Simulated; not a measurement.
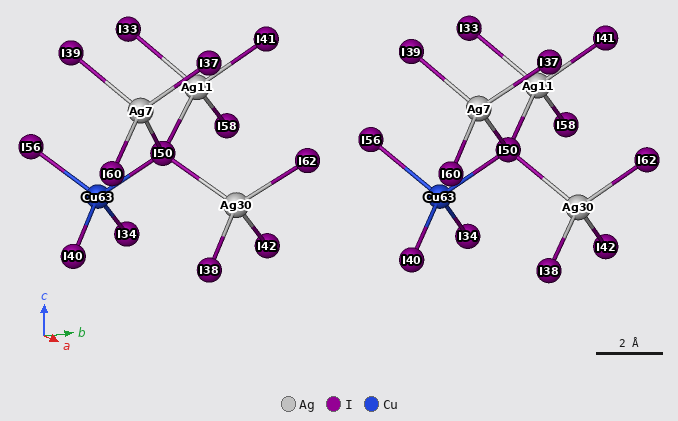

Two geometries of crystalline Ag30I32Cu2 (a generated structure, set up in P1), drawn at one scale. One is the start of a relaxation, the other its converged end. The picture is a ball-and-stick view of the atoms within 5.0 Å of the atom that moves most (axes of the cell of the calculation (origin shifted)), seen slightly off an axis.

All numbers below come from DFT, PBEsol, PAW, plane waves. (plane-wave cutoff 420 eV; k-point mesh 1 × 1 × 1; mesh shifted by (0.25, 0.25, 0.25); no spin polarisation; cell relaxed at fixed shape; force threshold 0.03 eV/Å; at most 80 steps)

Which of the two is the end point?

Answer. The left one is the relaxed one. I50 moves most relative to the cell: 0.24 Å along [−1 −1 −1]. Largest moves by element: I 0.24 Å, Ag 0.13 Å, Cu 0.08 Å. Cell: a = b = c 12.840 → 12.833 Å (−0.1 %). Volume −0.2 %. Some distances before and after: I56–Cu63 2.774 → 2.598 Å, I40–Cu63 2.758 → 2.590 Å, I34–Cu63 2.737 → 2.589 Å, Ag30–I38 2.747 → 2.805 Å. Among the angles between lasting bonds that change: I50–Ag30–I62 109.4° → 116.1°, I37–Ag7–I50 108.4° → 114.9°, Ag11–I50–Ag30 109.4° → 104.4°. The space group stays P1 (No. 1). After 4 geometry steps the energy has fallen by 10.0 meV per atom. Largest force component: 0.79 eV/Å at the start, 0.0092 eV/Å at the end. Pressure: 0.08 GPa at the start and 0.00 GPa at the end. The run took 16 s on 1 × NVIDIA GB300 Max-Q with 8 threads of Arm Neoverse-V2, peak memory 2.5 GiB.
